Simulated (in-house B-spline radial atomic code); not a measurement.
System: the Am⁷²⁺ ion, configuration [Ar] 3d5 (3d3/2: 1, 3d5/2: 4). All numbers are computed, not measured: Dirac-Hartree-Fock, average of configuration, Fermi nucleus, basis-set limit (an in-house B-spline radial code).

```
Z = 95
electrons = 23.0
configuration = 1s2 2s2 2p6 3s2 3p6 3d-1 3d+4
hamiltonian = dirac
method = hf
spin_polarised = False
nucleus = fermi
rms_radius = 5.9048
mass_number = 243
atomic_mass = 243.061379889
speed_of_light = 137.035999084
```

Wanted: the number of electrons inside radius r (solid) and the radial density 4πr²ρ (dashed).

The count levels off at 23 electrons. Half of them lie within 0.0860 bohr, 90 % within 0.179 bohr and 99 % within 0.256 bohr. The radial density has minima at 0.018 and 0.081 bohr, where the count stands at 2.1 and 11.0; these part the shells that the density resolves.

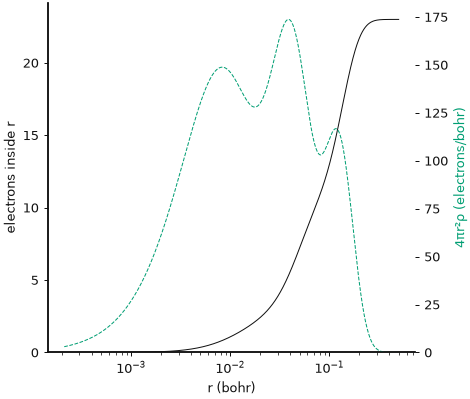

A run of the calculation behind this took 0.36 s on one thread (processor not recorded).
